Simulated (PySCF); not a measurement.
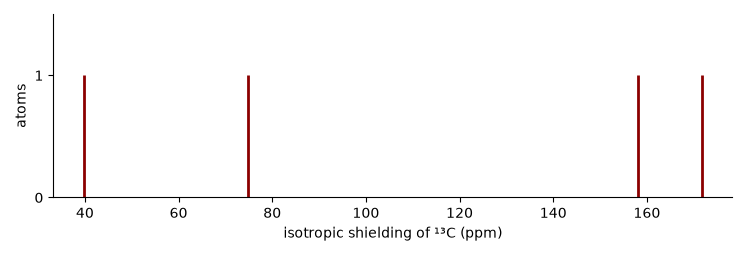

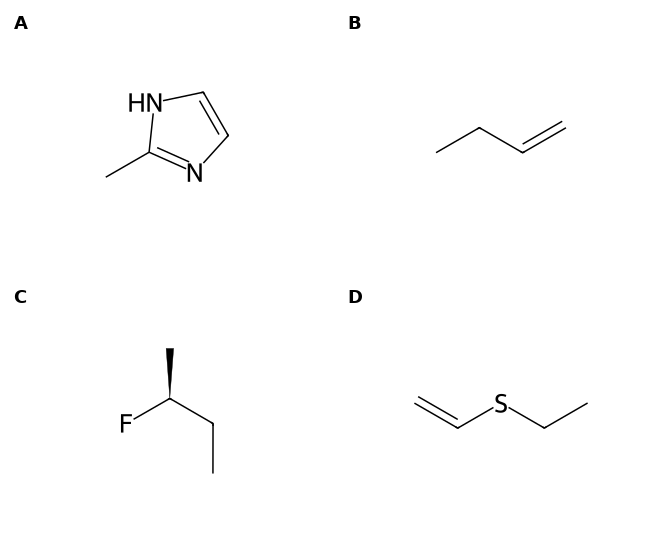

The sticks are computed shieldings of one of the molecules, for one fixed geometry (PBE0-D3(BJ)/def2-TZVP) with near-equal lines merged to their mean. Low shielding means a high chemical shift. Method: GIAO PBE0/pcSseg-2 NMR shielding, non-relativistic, gas phase (PySCF 2.14.0).

> Match the spectrum to a structure.

D, `C=CSCC`. Its 4 C atoms give lines at 39.8, 74.7, 158.0, 171.7 ppm.

Run times: 4 timed runs behind this (PBE0/pcSseg-2 NMR shielding; inputs of 12 to 14 atoms) needed 17 to 40 s of wall time each, on one thread of various AMD EPYC and Intel Xeon processors. The hosts were shared, so the times are rough.
